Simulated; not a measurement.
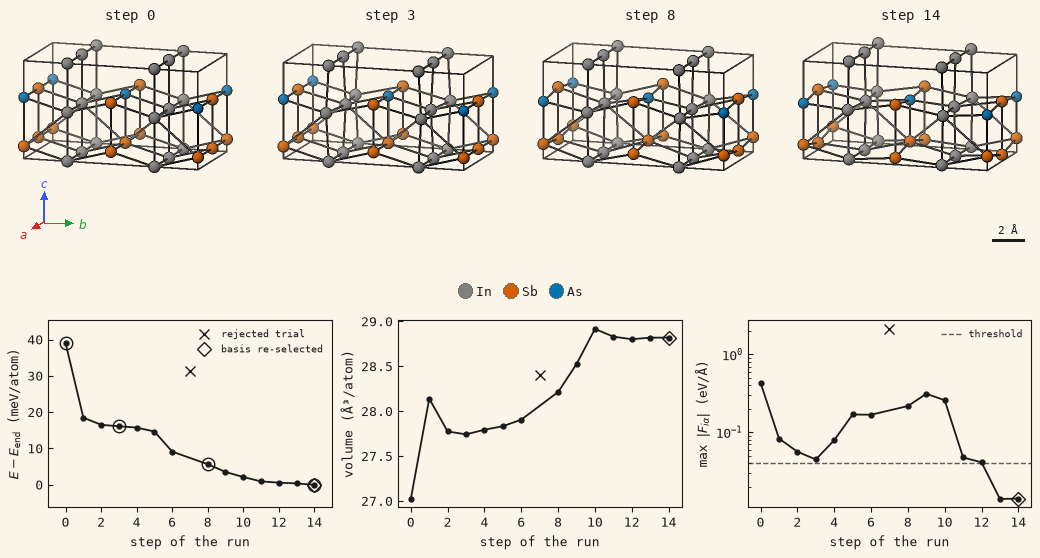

Frames of a relaxation of solid In₄Sb₃As (a generated structure, set up in Cmm2) (coarse preliminary run), marked on the history of the run. Style: ball-and-stick. Shown: the conventional cell (2 times the calculation's cell), slightly off an axis. Lengths and directions refer to the drawn axes.

Computed with DFT PBE, scalar-relativistic, plane waves, PAW. Set-up: plane-wave cutoff 420 eV; k-point mesh 4 × 4 × 4; occupations gaussian; smearing width 0.1 eV; no spin polarisation; cell and atoms relaxed; force threshold 0.04 eV/Å; at most 70 steps.

What happens along the run?

Answer. Over 12 accepted moves (14 points after the start) the energy falls by 39.0 meV per atom. Largest force component: 0.43 eV/Å at the start, 0.014 eV/Å at the end. Pressure: 1.47 GPa at the start and −0.01 GPa at the end. The line search rejected the trial step at point 7 of the run. At 1 point the geometry stayed and the basis and grid were re-selected for the new cell (energy shift of 0.4 meV per atom at most each time). The largest moves relative to the cell, 0.36 Å, are those of Sb and As atoms. Largest moves by element: Sb 0.36 Å, As 0.35 Å, In 0.21 Å. Cell: a 5.980 → 6.051 Å (+1.2 %), b 11.510 → 12.145 Å (+5.5 %), c 6.281 → 6.274 Å (−0.1 %). Volume +6.6 %. Near-neighbour distances that change, for instance: As–Sb 3.141 → 2.667 Å, Sb–Sb 3.141 → 2.854 Å, Sb–Sb 3.141 → 3.420 Å, In–Sb 2.983 → 3.191 Å. Bond angles that change, for instance: In–As–In 149.5° → 170.2°, In–Sb–In 149.5° → 169.9°, Sb–Sb–Sb 180.0° → 162.2°. The space group stays Cmm2 (No. 35). The run took 13 min on 1 thread of Intel(R) Xeon(R) Processor @ 2.50GHz (Skylake/Cascade Lake), on a shared host, peak memory 0.64 GiB. From step 0 to 3: In atoms move most (0.17 Å), volume +2.7 %, energy −22.9 meV per atom. From step 3 to 8: the As atom moves most (0.17 Å), volume +1.7 %, energy −10.5 meV per atom. From step 8 to 14: a Sb atom moves most (0.25 Å), volume +2.1 %, energy −5.7 meV per atom.

```csv
step,"E − E(0), meV/atom","largest force component, eV/Å","pressure, GPa","volume, Å³/atom",note
0,0.00,0.4332,1.47,27.023,
1,-20.53,0.0831,-0.63,28.140,
2,-22.50,0.0562,-0.02,27.775,
3,-22.91,0.0447,0.08,27.743,
4,-23.27,0.0790,0.08,27.794,
5,-24.36,0.1692,0.12,27.834,
6,-29.89,0.1679,0.35,27.907,
7,-7.59,2.1292,1.44,28.401,rejected
8,-33.36,0.2172,0.19,28.215,
9,-35.49,0.3121,0.21,28.526,
10,-36.89,0.2582,-0.14,28.917,
11,-38.09,0.0474,-0.08,28.831,
12,-38.43,0.0411,0.03,28.802,
13,-38.66,0.0139,0.00,28.820,
14,-39.03,0.0140,-0.01,28.820,"same geometry, new basis"
```
